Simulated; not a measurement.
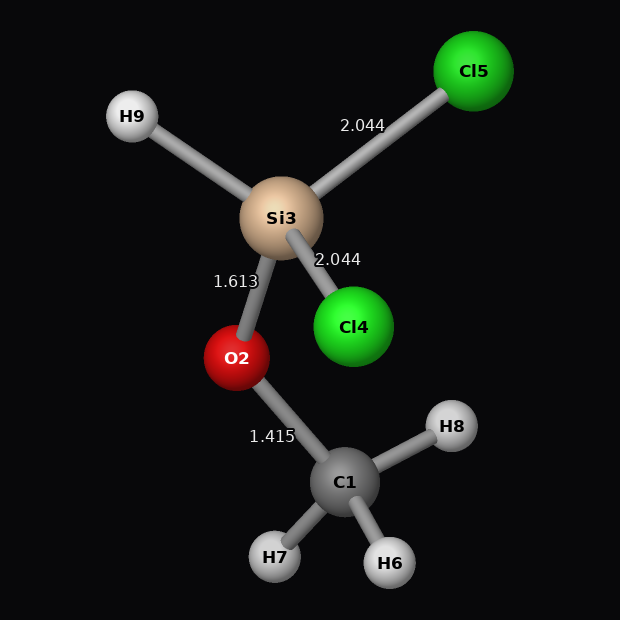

Bond lengths are marked in Å; every bond is drawn as one stick. The computed structure is the end point of a PBE0-D4/def2-TZVP optimisation.

**Assign a bond order to each marked bond.**

C1–O2 single; O2–Si3 single; Si3–Cl4 single; Si3–Cl5 single.

**Give the structure as SMILES.**

CO[SiH](Cl)Cl

Run time: a run of the PBE0-D4/def2-TZVP relaxation behind this (9 atoms in its input) took 27 s of wall time on 4 threads of Arm Neoverse V1. The host was shared with other jobs. The program was a development build.
